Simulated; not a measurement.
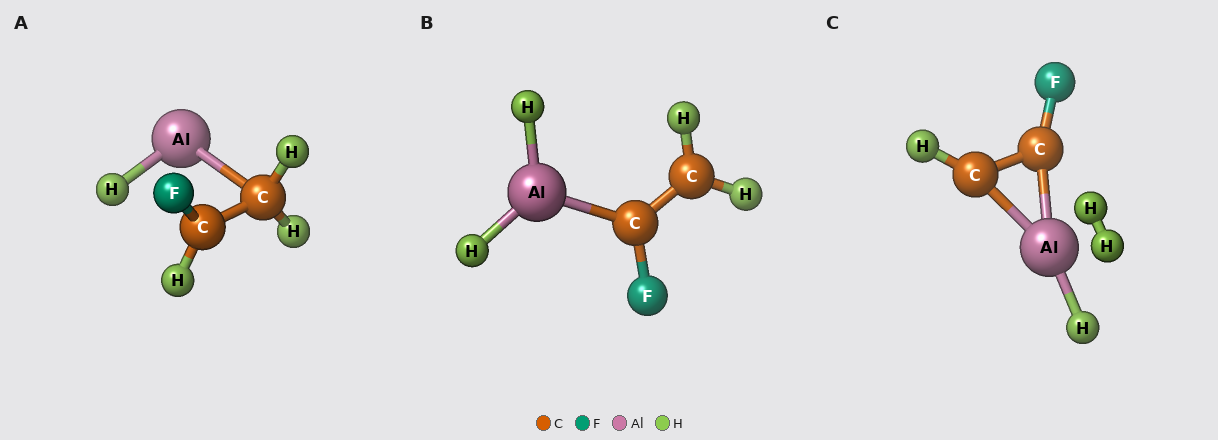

3 stationary structures of one formula. Geometries: PBE0-D4/def2-TZVP. Electronic energies: RHF-CCSD(T) (frozen core)/def2-TZVPP, without zero-point energy. No frequency run is at hand to confirm each as a minimum. Each is one conformer, not always the lowest.

Which structure is the most stable?

B is lowest (Cs); A lies 22.1 kcal/mol above it (C1), C lies 42.7 kcal/mol above it (C1).

Cost: 3 timed runs behind this (CCSD(T)/def2-TZVPP; inputs of 8 atoms) took 55 to 59 s of wall time each, on 2 threads of Arm Neoverse V1. The hosts were shared, so the times are rough. The program was a development build.
